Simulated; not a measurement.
# BAsF (slab): what the fields show

Input

```
crystal:
  lattice:
    - [3.3752582031, 0.0, 0.0]
    - [-1.6876291016, 2.9230593482, 0.0]
    - [0.0, 0.0, 17.3]
  atoms:
    - { symbol: B, position: [0.3333333333, 0.6666666667, 0.2312138728] }
    - { symbol: As, position: [0.6666666667, 0.3333333333, 0.2312138728] }
    - { symbol: F, position: [0.6666666667, 0.8333333333, 0.3757225434], spin: 1.0 }
basis:
  ecutwfc: 420
kpoints:
  mp_grid: { grid: [9, 9, 1] }
hamiltonian:
  xc: pbe
  dispersion: d3bj
scf:
  occupations: { method: gaussian, width: 0.05 }
output:
  forces: true
  eigenvalues: true
  populations: true
  write_density: true
  write_potential: true
  elf: true
  volumetric_format: npy
magnetization:
  spin_polarized: true
efield:
  axis: 3
  dipole_correction: true
  ramp_width: 0.04
```

Launched as:

```sh
dft run input.yaml --threads 1 --pin off --max-ram 3072MiB --backend cpu --events-out ev --progress --plain --runs-dir out
```

Not relaxed (largest force 1.2 eV/Å); spin-polarised.

Theory: DFT PBE+D3(BJ), scalar-relativistic, plane waves, PAW.

The density is the valence pseudo-density of a PAW calculation; it isn't the true density close to the nuclei.

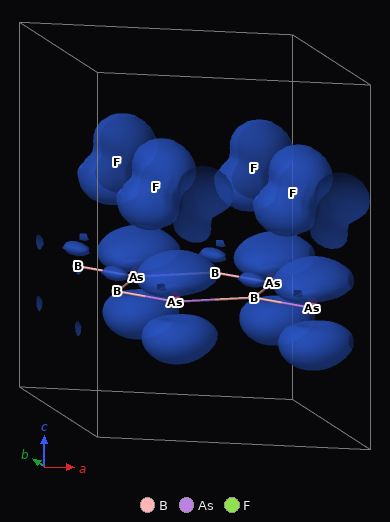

Figure 1. Isosurfaces of the spin density (up minus down) at +0.02 (blue) and −0.02 e/Å³ (red), seen slightly off an axis. Sticks mark near contacts.

**Which atoms carry the moments, and with what signs?**

The spin density sits on F: +0.7 μB in one cell of 3 atoms, with smaller moments on As (up to +0.06 μB): a single local moment. The cell of the calculation (3 atoms) carries 0.9 μB of net spin moment.

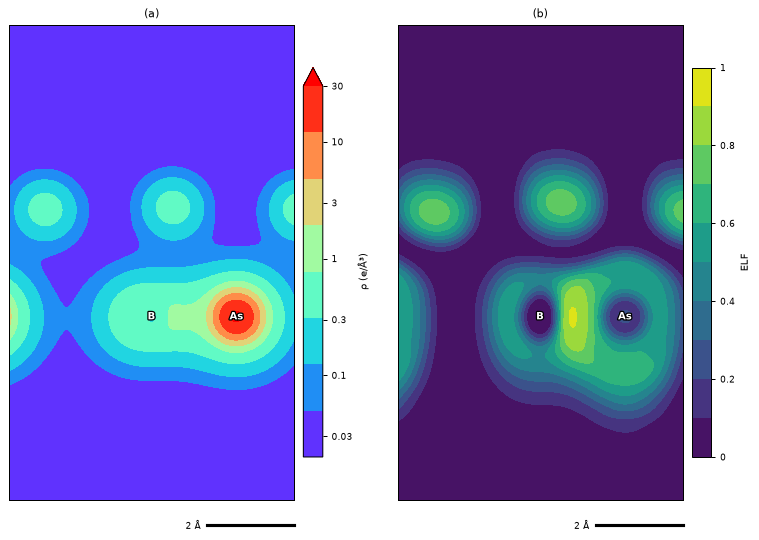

Figure 2. (a) valence pseudo-density; (b) ELF on the (110) plane of the calculation cell, a cut from vacuum to vacuum.

**Describe what can be read from this map.**

- Atoms in the plane: B and As.
- Atoms just off the plane (F, 0.8 Å away) can leave unmarked features too.
- B–As (1.95 Å): ρ is about 0.94 e/Å³ halfway; the ELF peaks at about 0.90 between the atoms.
- The density dies away to nearly zero in the vacuum.

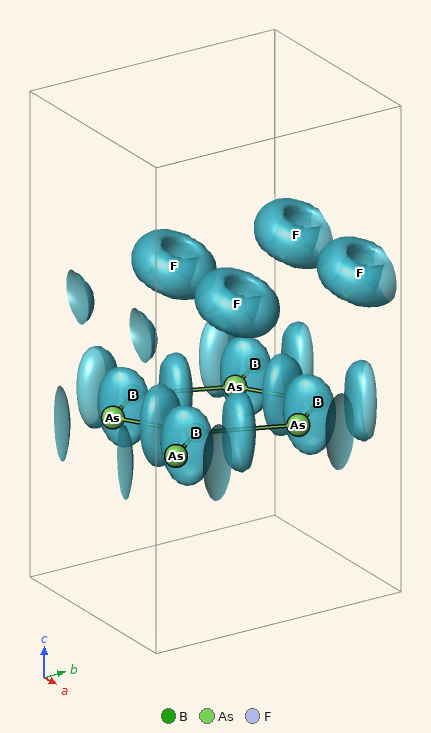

Figure 3. Isosurface of the electron localisation function at 0.8 (cyan), seen slightly off an axis. Core shells and regions of very low density are left out. Sticks mark near contacts.

**What do the ELF domains correspond to?**

The surface consists of three regions between bonded As–B atoms and one region wrapped around F (its valence shell), counted in one cell of 3 atoms. Counts are for one cell; the picture repeats the cell along the surface. Profiles from the grid: B–F (2.68 Å): the ELF is about 0.10 at the midpoint (no localised pair shows between them).

**Does the calculation give a band gap?**

It is gapless in this calculation (a metal or semimetal).

Cost: the PBE+D3(BJ) single point behind this (3 atoms in its input) needed 41 s of wall time on one thread of Intel Xeon 6975P-C (Granite Rapids), with a peak memory of 0.52 GiB. The host was shared, and the program was a development build.
